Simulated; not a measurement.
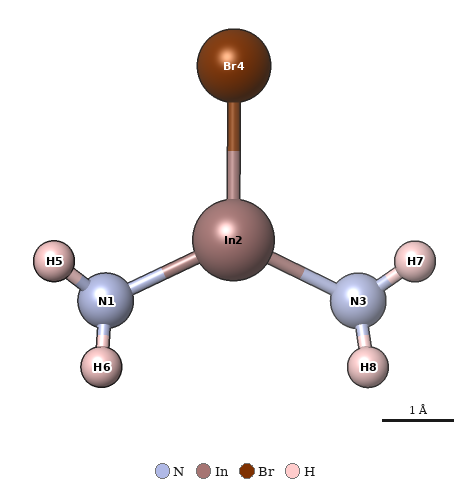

Fig. 1: The input geometry of run 1 (ball-and-stick view, seen on its broad side; atoms are numbered from 1 in the order of the input). Sticks mark near contacts.

## Two runs on InN$_{2}$H$_{4}$Br

System: InN$_{2}$H$_{4}$Br.
Method of run 1: RKS SPW92/def2-TZVPP.

The geometry comes from this level: PBE0-D4/def2-TZVP. Text and figures count atoms from 1; the logs count them from 0 in places.

**Input file, run 1**
```yaml
crystal:
  periodic: [false, false, false]
  atoms:
    - {symbol: N, position_ang: [-0.806918, 1.671640, 0.052364]}
    - {symbol: In, position_ang: [-0.187457, -0.199516, -0.342154]}
    - {symbol: N, position_ang: [0.818531, -1.443164, 0.875185]}
    - {symbol: Br, position_ang: [-1.147923, -1.237115, -2.372700]}
    - {symbol: H, position_ang: [-1.123111, 2.190585, -0.754911]}
    - {symbol: H, position_ang: [-0.188237, 2.254429, 0.598480]}
    - {symbol: H, position_ang: [1.200058, -2.261222, 0.421102]}
    - {symbol: H, position_ang: [1.527158, -1.032736, 1.466835]}
basis:
  gaussian: {orbitals: def2-TZVPP}
hamiltonian: {xc: lda}
output: {orbitals: {seedname: orbitals}}
```

Hardware: 4 CPU threads, shared host.

**Output (run 1)**
```
Functional definition: SPW92
  exchange = slater_x
  correlation = pw_c
1310 factors; their error is unknown
mean field evaluation 1: about -78115.2943 eV, gradient 1.1e2 eV
mean field evaluation 2: about -77983.6911 eV, gradient 2.1e2 eV
mean field evaluation 4: about -78136.4552 eV, gradient 3.1e1 eV
mean field evaluation 8: about -78138.5898 eV, gradient 1.7e-1 eV
mean field evaluation 16: about -78138.5577 eV, gradient 4.4e-4 eV
mean field -78138.55767829 eV, -2871.5390304603 hartree, gradient 3.7e-5 eV, S^2 0.000000; 0 other end points of the search recorded, 0 dependent functions left out
reference -78138.55772811 eV, -2871.5390322914 hartree; 37, 37 occupied and 179, 179 virtual orbitals, 1310 factors
Total energy: -78138.55772811 eV, -2871.5390322914 hartree
```

For run 2 the input was changed thus:
```diff
-hamiltonian: {xc: lda}
+hamiltonian: {xc: hse06, dispersion: d4}
```

What does this change do to the results?

The total energies belong to different models, so their difference says nothing on which is more stable or more accurate. The HOMO goes from −6.17 to −6.93 eV. The LUMO goes from −2.51 to −1.77 eV.

**Output (run 2)**
```
Functional definition: HSE06
  parameter a = 0.25
  parameter omega = 0.11/bohr
  exchange = pbe_x - a*pbe_x_sr(omega) + a*exact_x_sr(omega)
  correlation = pbe_c
1440 factors; their error is unknown
109 factors; integrals over basis functions are off by at most 3.6e-7 eV
mean field evaluation 1: about -78241.0226 eV, gradient 9.0e1 eV
mean field evaluation 2: about -78194.8928 eV, gradient 1.5e2 eV
mean field evaluation 4: about -78256.6015 eV, gradient 8.7e0 eV
mean field evaluation 8: about -78256.7351 eV, gradient 2.1e-1 eV
mean field evaluation 16: about -78257.2185 eV, gradient 2.1e-4 eV
mean field -78257.21854269 eV, -2875.8997367959 hartree, gradient 3.9e-5 eV, S^2 0.000000; 0 other end points of the search recorded, 0 dependent functions left out
reference -78257.21859508 eV, -2875.8997387213 hartree; 37, 37 occupied and 179, 179 virtual orbitals, 1440 factors
Total energy: -78257.35144744 eV, -2875.9046209554 hartree
```

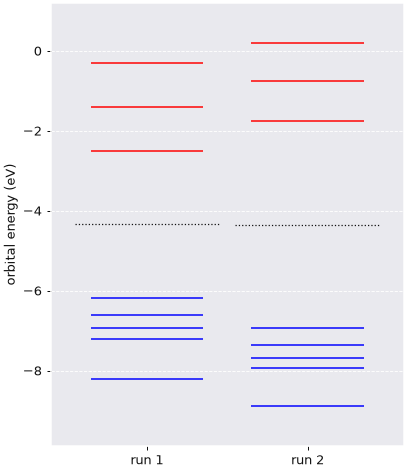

Fig. 2: The five highest filled and three lowest empty orbital energies of the two runs; the dotted lines part filled from empty levels. The HOMO–LUMO gap is 3.66 eV in run 1 and 5.17 eV in run 2.

**The two runs side by side**

| quantity | run 1 | run 2 |
| --- | --- | --- |
| outcome | converged | converged |
| total energy (hartree) | −2871.539032 | −2875.904621 |
| HOMO (eV) | −6.17 | −6.93 |
| LUMO (eV) | −2.51 | −1.77 |
| basis functions | 216 | 216 |
| wall time (shared host) | 0.7 s | 1.8 s |
